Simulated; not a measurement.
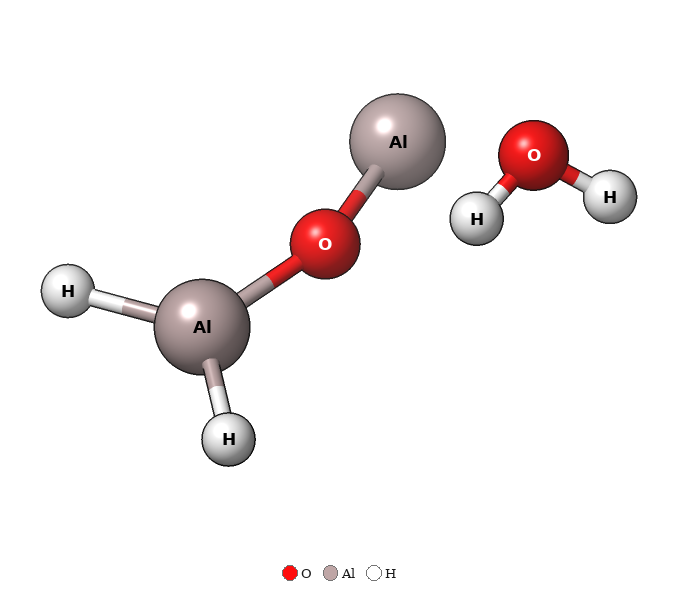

The computed structure is the end point of a PBE-D4/def2-SVP optimisation. No frequency run is at hand to confirm it as a minimum. Properties computed with RKS PBE-D4/def2-SVP.

What is the dipole moment?

2.77 D.

Estimate the dispersion correction.

−15.3 kJ/mol.

Time and hardware: the run behind this (8 atoms in its input) took 29 s of wall time on 2 threads of AMD EPYC 7R13. The host was shared, and the program was a development build.
